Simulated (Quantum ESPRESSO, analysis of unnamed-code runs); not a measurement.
# Vibrations at O_i in Si (Fd-3m) from displaced atoms (Quantum ESPRESSO)

Aim: the highest vibrational modes at O_i in Si (Fd-3m), charge 0, from forces under small displacements. Model: a cell of 32 host atoms with 1 O put in.

Calculated with Quantum ESPRESSO 7.5; Quantum ESPRESSO plane-wave DFT, LDA, GBRV 1.5 LDA potentials; relaxation and finite-displacement force constants of a defect supercell.

**1. Starting point**

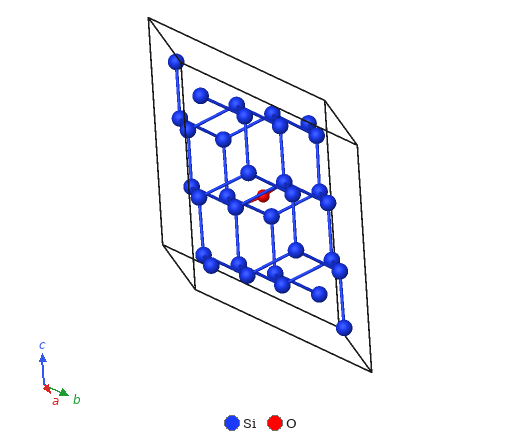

Start, viewed slightly off an axis; silicon blue, oxygen red.

The cell holds 33 atoms: 32 Si and 1 O. Its edges and angles: a = 9.354 Å, b = 9.354 Å, c = 9.354 Å, α = 109.5°, β = 109.5°, γ = 109.5°. It derives from Si. Nearest the centre at fractional (0.375, 0.375, 0.625): O33 at 0.41 Å, Si27 at 1.18 Å, Si6 at 1.18 Å, Si12 at 2.92 Å, Si11 at 2.93 Å, Si18 at 2.93 Å, Si21 at 2.94 Å, Si22 at 2.96 Å.

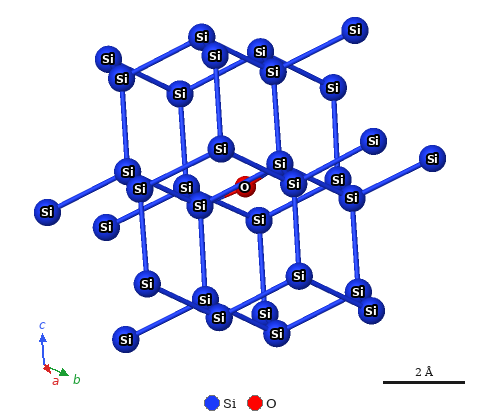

The atoms within 5 Å of the centre.

The host's cell was relaxed beforehand at this level; the supercell's shortest repeat is 9.4 Å, and it is sampled at the zone centre.

**2. Relaxation**

Harmonic modes want a structure without forces; the start is slightly displaced and has no symmetry.

The input, pw.in:

```
&CONTROL
  calculation = 'relax'
  prefix = 'pwscf'
  outdir = './tmp'
  pseudo_dir = './pseudo'
  tprnfor = .true.
  disk_io = 'low'
  nstep = 90
  forc_conv_thr = 0.00047
  etot_conv_thr = 0.0001
/
&SYSTEM
  ibrav = 0
  nat = 33
  ntyp = 2
  ecutwfc = 45
  ecutrho = 360
  nbnd = 75
  occupations = 'smearing'
  smearing = 'fd'
  degauss = 0.00073499
  nosym = .true.
/
&ELECTRONS
  conv_thr = 3d-08
  electron_maxstep = 100
  mixing_beta = 0.5
/
&IONS
  ion_dynamics = 'bfgs'
/
ATOMIC_SPECIES
Si    28.0850 si_lda_v1.uspp.F.UPF
O     15.9990 o_lda_v1.2.uspp.F.UPF
CELL_PARAMETERS angstrom
  -5.4003887452    5.4003887452    5.4003887452
   5.4003887452   -5.4003887452    5.4003887452
   5.4003887452    5.4003887452   -5.4003887452
ATOMIC_POSITIONS crystal
Si     0.0000341749   -0.0003790112    0.0004166029
Si    -0.0020086295    0.2473859682    0.7481317142
Si     0.0011777051    0.4993999558    0.5019448028
Si     0.0011759279    0.7496339321    0.2498185785
Si     0.2486671517    0.0001057735    0.7488541744
Si     0.2474976380    0.2503300977    0.4990987991
Si     0.2456513231    0.4948018217    0.2455687072
Si     0.2486165133    0.7500502370   -0.0020867076
Si     0.4962451444   -0.0032775538    0.4999580865
Si     0.5000900047    0.2494092315    0.2491845117
Si     0.4979775451    0.4965160080   -0.0027885340
Si     0.5003518690    0.7477552006    0.7503500601
Si     0.7504177330   -0.0008556636    0.2511830651
Si     0.7502419908    0.2499334490   -0.0000017191
Si     0.7519928616    0.5001857750    0.7484043988
Si     0.7513592587    0.7480171002    0.4990448438
Si     0.0038367742    0.0001677509    0.7518872893
Si     0.0009043874    0.2491353410    0.4984379282
Si     0.0008560397    0.4996454430    0.2506862397
Si     0.0010594520    0.7499883138    0.0029244702
Si     0.2495333125    0.0004588656    0.4996386802
Si     0.2489229976    0.2480787626    0.2475467098
Si     0.2497523709    0.4994100926    0.0028386649
Si     0.2481313618    0.7461293590    0.7497948218
Si     0.5016106175    0.0011024833    0.2492216438
Si     0.4990336955    0.2504455624    0.0005030061
Si     0.5015214244    0.4990580951    0.7517683921
Si     0.5003219471    0.7494105274    0.5000679238
Si     0.7484367950   -0.0002899870   -0.0018211902
Si     0.7525265074    0.2502909614    0.7510034646
Si     0.7504562331    0.4994944626    0.5008947098
Si     0.7508026961    0.7522713764    0.2514536826
O      0.3455269063    0.3984726626    0.6236886872
K_POINTS gamma
```

The run is started by

```sh
$ OMP_NUM_THREADS=1 mpirun -n 4 pw.x -in pw.in > pw.out
```

The log of the run:

```text
[shortened: banners, details of potentials and solvers, and blank lines are left out]
     gamma-point specific algorithms are used
     bravais-lattice index     =            0
     lattice parameter (alat)  =      17.6760  a.u.
     unit-cell volume          =    4251.3970 (a.u.)^3
     number of atoms/cell      =           33
     number of atomic types    =            2
     number of electrons       =       134.00
     number of Kohn-Sham states=           75
     kinetic-energy cutoff     =      45.0000  Ry
     charge density cutoff     =     360.0000  Ry
     scf convergence threshold =      3.0E-08
     mixing beta               =       0.5000
     number of iterations used =            8  plain     mixing
     energy convergence thresh.=      1.0E-04
     force convergence thresh. =      4.7E-04
     Exchange-correlation= SLA  PZ   NOGX NOGC
                           (   1   1   0   0   0   0   0)
     nstep                     =           90
     crystal axes: (cart. coord. in units of alat)
               a(1) = (  -0.577350   0.577350   0.577350 )
               a(2) = (   0.577350  -0.577350   0.577350 )
               a(3) = (   0.577350   0.577350  -0.577350 )
     PseudoPot. # 1 for Si read from file:
     si_lda_v1.uspp.F.UPF
     Pseudo is Ultrasoft + core correction, Zval =  4.0
[...]
PseudoPot. # 2 for O  read from file:
     o_lda_v1.2.uspp.F.UPF
     Pseudo is Ultrasoft + core correction, Zval =  6.0
[...]
atomic species   valence    mass     pseudopotential
     Si                4.00    28.08500     Si( 1.00)
     O                 6.00    15.99900     O ( 1.00)
     No symmetry found
     site n.     atom                  positions (alat units)
         1        Si     tau(   1) = (   0.0000020   0.0004791  -0.0004396  )
         2        Si     tau(   2) = (   0.5759221   0.2879460  -0.2902654  )
         3        Si     tau(   3) = (   0.5774467   0.0021492  -0.0007893  )
         4        Si     tau(   4) = (   0.5763553  -0.2878896   0.2892475  )
[...]
number of k points=     1  Fermi-Dirac smearing, width (Ry)=  0.0007
                       cart. coord. in units 2pi/alat
        k(    1) = (   0.0000000   0.0000000   0.0000000), wk =   2.0000000
     Dense  grid:   245205 G-vectors     FFT dimensions: ( 108, 108, 108)
     Smooth grid:    86740 G-vectors     FFT dimensions: (  75,  75,  75)
     starting charge     133.9807, renormalised to     134.0000
     Self-consistent Calculation
     iteration #  1     ecut=    45.00 Ry     beta= 0.50
     total energy              =    -339.02601530 Ry
     estimated scf accuracy    <       2.11121216 Ry
     iteration #  2     ecut=    45.00 Ry     beta= 0.50
     total energy              =    -339.27631202 Ry
     estimated scf accuracy    <       0.32397076 Ry
     iteration #  3     ecut=    45.00 Ry     beta= 0.50
     total energy              =    -339.30612985 Ry
     estimated scf accuracy    <       0.07126668 Ry
[...]
c_bands:  1 eigenvalues not converged
[...]
[... 307 further cycles ...]
[...]
estimated scf accuracy    <       0.00000016 Ry
     iteration #  4     ecut=    45.00 Ry     beta= 0.50
     total energy              =    -340.21116837 Ry
     estimated scf accuracy    <       0.00000002 Ry
     iteration #  5     ecut=    45.00 Ry     beta= 0.50
     total energy              =    -340.21116837 Ry
     estimated scf accuracy    <          1.2E-09 Ry
     iteration #  6     ecut=    45.00 Ry     beta= 0.50
     End of self-consistent calculation
          k = 0.0000 0.0000 0.0000 ( 10885 PWs)   bands (ev):
   -14.0575  -5.7283  -4.6780  -3.7980  -3.7905  -3.7615  -3.7487  -3.7427
    -3.7343  -3.7276  -3.6820  -3.6700  -3.6662  -2.7339  -2.6233  -1.6268
    -1.6201  -1.5930  -1.5852  -0.9636  -0.9376   0.3053   0.3786   0.6652
     0.7443   0.7529   0.7567   0.7594   0.7699   0.7940   0.7959   1.1334
[...]
the Fermi energy is     6.5095 ev
!    total energy              =    -340.21116837 Ry
     estimated scf accuracy    <          2.4E-10 Ry
     smearing contrib. (-TS)   =      -0.00000000 Ry
     internal energy E=F+TS    =    -340.21116837 Ry
     The total energy is F=E-TS. E is the sum of the following terms:
     one-electron contribution =      54.68958418 Ry
     hartree contribution      =      36.14421618 Ry
     xc contribution           =    -145.82463535 Ry
     ewald contribution        =    -285.22033338 Ry
     convergence has been achieved in   6 iterations
     Forces acting on atoms (cartesian axes, Ry/au):
     atom    1 type  1   force =    -0.00008547   -0.00003940    0.00019021
     atom    2 type  1   force =    -0.00003631    0.00030964    0.00007539
     atom    3 type  1   force =    -0.00006368   -0.00034312    0.00013278
     atom    4 type  1   force =     0.00004218   -0.00004992    0.00024006
[...]
Total force =     0.001702     Total SCF correction =     0.000023
     Energy error            =      5.9E-06 Ry
     Gradient error          =      4.9E-04 Ry/Bohr
     number of scf cycles    =  40
     number of bfgs steps    =  38
     energy             old  =    -340.2111624774 Ry
     energy             new  =    -340.2111683694 Ry
     CASE: energy            _new < energy            _old
     new trust radius        =       0.0017164929 bohr
     new conv_thr            =       0.0000000003 Ry
ATOMIC_POSITIONS (crystal)
Si              -0.0087975799       -0.0087078901        0.0040882296
Si               0.0112945919        0.2462218033        0.7512989933
Si               0.0001831939        0.4905592864        0.5079600195
Si               0.0083302974        0.7478771884        0.2522773378
[...]
Self-consistent Calculation
     iteration #  1     ecut=    45.00 Ry     beta= 0.50
     total energy              =    -340.21117221 Ry
     estimated scf accuracy    <       0.00000116 Ry
     iteration #  2     ecut=    45.00 Ry     beta= 0.50
     total energy              =    -340.21117232 Ry
     estimated scf accuracy    <       0.00000039 Ry
     iteration #  3     ecut=    45.00 Ry     beta= 0.50
     total energy              =    -340.21117244 Ry
     estimated scf accuracy    <       0.00000010 Ry
     iteration #  4     ecut=    45.00 Ry     beta= 0.50
     total energy              =    -340.21117245 Ry
     estimated scf accuracy    <          8.8E-09 Ry
     iteration #  5     ecut=    45.00 Ry     beta= 0.50
     total energy              =    -340.21117245 Ry
     estimated scf accuracy    <          5.2E-10 Ry
     iteration #  6     ecut=    45.00 Ry     beta= 0.50
     End of self-consistent calculation
          k = 0.0000 0.0000 0.0000 ( 10885 PWs)   bands (ev):
   -14.0576  -5.7283  -4.6785  -3.7982  -3.7911  -3.7614  -3.7486  -3.7421
    -3.7342  -3.7271  -3.6823  -3.6703  -3.6660  -2.7340  -2.6232  -1.6270
    -1.6204  -1.5924  -1.5850  -0.9638  -0.9378   0.3050   0.3783   0.6653
     0.7448   0.7527   0.7565   0.7591   0.7705   0.7939   0.7957   1.1332
[...]
the Fermi energy is     6.5092 ev
!    total energy              =    -340.21117245 Ry
     estimated scf accuracy    <          1.2E-10 Ry
     smearing contrib. (-TS)   =      -0.00000000 Ry
     internal energy E=F+TS    =    -340.21117245 Ry
     The total energy is F=E-TS. E is the sum of the following terms:
     one-electron contribution =      54.68572200 Ry
     hartree contribution      =      36.14619117 Ry
     xc contribution           =    -145.82481076 Ry
     ewald contribution        =    -285.21827486 Ry
     convergence has been achieved in   6 iterations
     Forces acting on atoms (cartesian axes, Ry/au):
     atom    1 type  1   force =    -0.00001525    0.00005950    0.00020016
     atom    2 type  1   force =    -0.00001341    0.00004251    0.00003393
     atom    3 type  1   force =    -0.00018475   -0.00030754   -0.00000336
     atom    4 type  1   force =    -0.00006889   -0.00004347    0.00027757
[...]
Total force =     0.001477     Total SCF correction =     0.000020
     Energy error            =      4.1E-06 Ry
     Gradient error          =      3.4E-04 Ry/Bohr
     bfgs converged in  41 scf cycles and  39 bfgs steps
     (criteria: energy <  1.0E-04 Ry, force <  4.7E-04 Ry/Bohr)
     End of BFGS Geometry Optimization
     Final energy             =    -340.2111724492 Ry
Begin final coordinates
ATOMIC_POSITIONS (crystal)
Si              -0.0087975799       -0.0087078901        0.0040882296
Si               0.0112945919        0.2462218033        0.7512989933
Si               0.0001831939        0.4905592864        0.5079600195
Si               0.0083302974        0.7478771884        0.2522773378
[...]
End final coordinates
   JOB DONE.
```

Run time: 15 min. Hardware: 4 MPI ranks of Arm Neoverse N1, shared host; peak memory 1.6 GiB; 59 min of CPU time.

The steps of the relaxation (22 of 41):

```
step  energy less that of the first step (eV)
   0                                   0.0000
   2                                 -10.4901
   4                                 -11.5382
   6                                 -11.9247
   8                                 -11.9930
  10                                 -12.0383
  11                                 -12.0509
  13                                 -12.0583
  15                                 -12.0617
  17                                 -12.0665
  19                                 -12.0735
  21                                 -12.0821
  23                                 -12.0904
  25                                 -12.0975
  27                                 -12.1107
  29                                 -12.1245
  30                                 -12.1306
  32                                 -12.1352
  34                                 -12.1380
  36                                 -12.1389
  38                                 -12.1393
  40                                 -12.1395
```

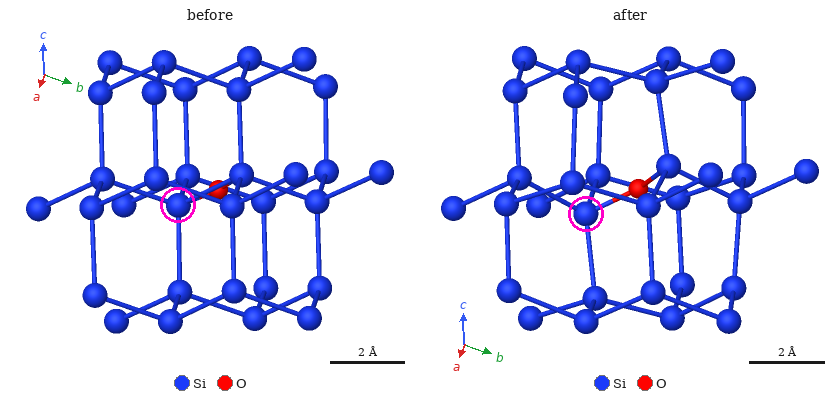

Before and after: the atoms that start within 5 Å of the centre. Si6, which moves most, is ringed if it is among them.

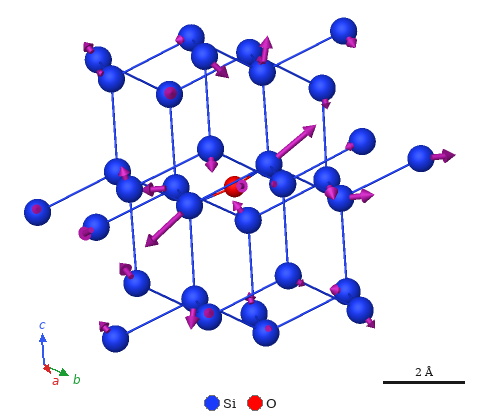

Displacements in the relaxation near the centre, exaggerated; the longest in the cell stands for 0.40 Å.

The atoms that moved most (Å):

```
atom      dx      dy      dz  length
 Si6  -0.256  -0.278  -0.137   0.401
Si27   0.284   0.237   0.139   0.395
Si18  -0.082  -0.081  -0.178   0.212
Si12   0.070   0.094   0.172   0.208
Si11   0.119   0.148  -0.068   0.202
Si13   0.016  -0.166  -0.113   0.201
Si29   0.164  -0.021   0.114   0.201
Si25   0.073  -0.019  -0.171   0.187
```

The relaxed structure:

```xyz
33
Lattice="-5.4004 5.4004 5.4004 5.4004 -5.4004 5.4004 5.4004 5.4004 -5.4004" Properties=species:S:1:pos:R:3 pbc="T T T"
Si    0.0226    0.0216   -0.1166
Si    5.3260    2.7886   -2.6666
Si    5.3914    0.0950   -0.0930
Si    5.3562   -2.6314    2.7214
Si    2.6996    5.3852   -2.7551
Si    2.4551    2.4023   -0.1436
Si    2.7014   -0.0337    2.6597
Si    2.6663   -2.7753    5.4577
Si    0.0180    5.4866   -0.1022
Si   -0.0413    2.7717    2.7237
Si    0.0959    0.1407    5.3174
Si    5.4585    2.8102    2.8598
Si   -2.6852    5.2480    2.5781
Si   -2.6676    2.6104    5.5434
Si    2.6815    5.3790    2.6891
Si    2.6739    2.6665    5.4850
Si    4.0722    4.0952   -4.1445
Si    3.9501    1.2704   -1.5190
Si    4.0984   -1.3005    1.2793
Si    3.9972   -4.0309    4.0140
Si    1.3737    4.0484   -1.3484
Si    1.1995    1.2754    1.4306
Si    1.3908   -1.3740    4.0854
Si    6.6448    1.3714    1.4379
Si   -1.2839    4.0299    1.1980
Si   -1.4076    1.3679    4.0223
Si    4.3301    4.3098    1.4828
Si    3.9718    1.4032    4.0099
Si   -3.8891    4.0130    4.1637
Si    1.2483    6.7432    1.4456
Si    1.3715    4.0347    4.1010
Si    1.3193    1.3496    6.8606
O     3.7599    3.0083    0.6532
```

First to last step the energy falls by 12.139 eV; the largest move, 0.40 Å, is that of Si6 and 1 other atom alike.

**3. Displaced atoms**

Forces at +u and −u give one row of force constants by a central difference; the threshold is tighter, since small differences of forces are read.

5 atoms, the light atom and those nearest to it (Si6, Si12, Si18, Si27 and O33) are moved by ±0.015 Å along x, y and z, one at a time: 30 runs. The first:

The input, pw.in:

```
&CONTROL
  calculation = 'scf'
  prefix = 'pwscf'
  outdir = './tmp'
  pseudo_dir = './pseudo'
  tprnfor = .true.
  disk_io = 'low'
/
&SYSTEM
  ibrav = 0
  nat = 33
  ntyp = 2
  ecutwfc = 45
  ecutrho = 360
  nbnd = 75
  occupations = 'smearing'
  smearing = 'fd'
  degauss = 0.00073499
  nosym = .true.
/
&ELECTRONS
  conv_thr = 7d-10
  electron_maxstep = 100
  mixing_beta = 0.5
  startingpot = 'file'
  startingwfc = 'file'
/
ATOMIC_SPECIES
Si    28.0850 si_lda_v1.uspp.F.UPF
O     15.9990 o_lda_v1.2.uspp.F.UPF
CELL_PARAMETERS angstrom
  -5.4003887452    5.4003887452    5.4003887452
   5.4003887452   -5.4003887452    5.4003887452
   5.4003887452    5.4003887452   -5.4003887452
ATOMIC_POSITIONS crystal
Si    -0.0087975799   -0.0087078901    0.0040882296
Si     0.0112945919    0.2462218033    0.7512989933
[... 3 atom lines left out ...]
Si     0.2091186128    0.2153978787    0.4511108023
[... 5 atom lines left out ...]
Si     0.5249629526    0.7701576383    0.7655731777
[... 2 atom lines left out ...]
Si     0.7469898605    0.4972424892    0.7462927541
[... 5 atom lines left out ...]
Si     0.2499773095    0.0023423262    0.5020121396
[... 5 atom lines left out ...]
Si     0.5363093466    0.5381902899    0.7999323650
[... 5 atom lines left out ...]
O      0.3389983980    0.4085911021    0.6266416633
K_POINTS gamma
```

The log of the run:

```text
[shortened: banners, details of potentials and solvers, and blank lines are left out]
[banner, memory and clock lines left out]
     gamma-point specific algorithms are used
     bravais-lattice index     =            0
     lattice parameter (alat)  =      17.6760  a.u.
     unit-cell volume          =    4251.3970 (a.u.)^3
     number of atoms/cell      =           33
     number of atomic types    =            2
     number of electrons       =       134.00
     number of Kohn-Sham states=           75
     kinetic-energy cutoff     =      45.0000  Ry
     charge density cutoff     =     360.0000  Ry
     scf convergence threshold =      7.0E-10
     mixing beta               =       0.5000
     number of iterations used =            8  plain     mixing
     Exchange-correlation= SLA  PZ   NOGX NOGC
                           (   1   1   0   0   0   0   0)
     crystal axes: (cart. coord. in units of alat)
               a(1) = (  -0.577350   0.577350   0.577350 )
[...]
The initial density is read from file :
     ./tmp/pwscf.save/charge-density
     Self-consistent Calculation
     iteration #  1     ecut=    45.00 Ry     beta= 0.50
     total energy              =    -340.20969835 Ry
     estimated scf accuracy    <       0.00338991 Ry
     iteration #  2     ecut=    45.00 Ry     beta= 0.50
[...]
total energy              =    -340.21096402 Ry
     estimated scf accuracy    <          2.4E-09 Ry
     iteration # 10     ecut=    45.00 Ry     beta= 0.50
[...]
k = 0.0000 0.0000 0.0000 ( 10885 PWs)   bands (ev):
   -14.1244  -5.7270  -4.7023  -3.7975  -3.7906  -3.7587  -3.7480  -3.7405
[...]
the Fermi energy is     6.5056 ev
!    total energy              =    -340.21096402 Ry
     estimated scf accuracy    <          3.3E-10 Ry
[...]
convergence has been achieved in  10 iterations
     Forces acting on atoms (cartesian axes, Ry/au):
     atom    1 type  1   force =     0.00004717    0.00010196    0.00035433
[...]
Total force =     0.019560     Total SCF correction =     0.000032
```

It took 26 s on 4 MPI ranks; peak memory 1.2 GiB.

Force on O33 when it is itself moved (eV/Å):

```
move       Fx       Fy       Fz
  −x   0.3115   0.2292   0.2273
  +x  -0.2867  -0.2090  -0.2022
  −y   0.2206   0.3000   0.2218
  +y  -0.2176  -0.3026  -0.2188
  −z   0.2208   0.2246   0.2139
  +z  -0.2084  -0.2158  -0.2002
```

The 30 runs took 13 min together.

**4. The modes**

The force constants among the moved atoms are symmetrised, corrected on the diagonal by the sum over all atoms, weighted by the masses and diagonalised.

Frequencies (cm⁻¹): 135, 173, 200, 244, 246, 334, 343, 387, 388, 391, 394, 458, 460, 591, 1004.

The highest, neighbours within 1.3 cm⁻¹ together:

```
mode (cm⁻¹)  modes   mostly on  share
       1004      1         O33   0.79
        591      1  2 Si atoms   0.85
        460      1  4 Si atoms   1.00
        458      1  4 Si atoms   1.00
        394      1  4 Si atoms   1.00
        391      1  3 Si atoms   0.98
        387      2  4 Si atoms   1.00
        343      1  4 Si atoms   1.00
```

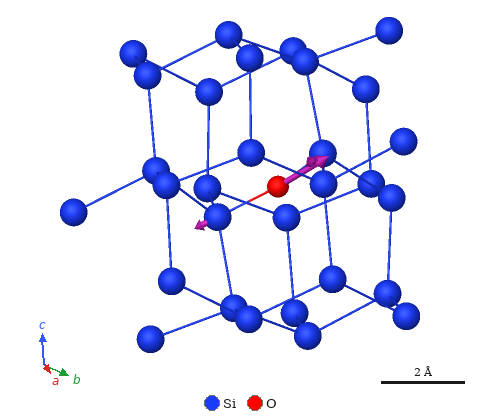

Displacements in the mode at 1004 cm⁻¹; arrows are exaggerated.

With one mass changed (modes that lie mostly on that atom and can be followed):

```
atom  new mass (u)  mode (cm⁻¹)  with the new mass (cm⁻¹)  old over new
 O33        17.999         1004                       959         1.047
 O33        17.999          200                       193         1.038
 O33        17.999          135                       128         1.057
```

**5. Results**

```yaml
atoms_displaced: 5
highest_modes: 1004, 591, 460, 458 cm⁻¹
highest_mode_lies_on: O33, share 0.79
```

**Reading.** The highest mode lies at 1004 cm⁻¹, with a share of 0.79 on O33. In the relaxed cell the nearest neighbours of O33 are Si6 at 1.64 Å, Si27 at 1.65 Å and Si18 at 2.79 Å. A mass of 18.00 u on O33 moves the 1004 cm⁻¹ mode to 959 cm⁻¹, a ratio of 1.047 against 1.061 for the atom alone on a fixed wall. The host's spectrum isn't part of this session; modes inside it are discrete here only because the other atoms are held. The runs told in this session's steps took 28 min of wall time together, on 4 MPI ranks. Limits: harmonic modes at zero temperature, one cell at the zone centre, and LDA's own bond lengths, which move frequencies by a few per cent; hydrogen in a bridge or a short hydrogen bond is strongly anharmonic, and modes on the outer displaced atoms depend on the cut.

[Logs are printed without paths, hosts, clocks, repeated set-up lines and the standing remarks that a program may print on its own settings, such as how far it seeks lower states.]

[Hosts, paths, dates, database ids (printed as entryN), source tags and the programs' standing remarks are cut or masked in the printed files.]
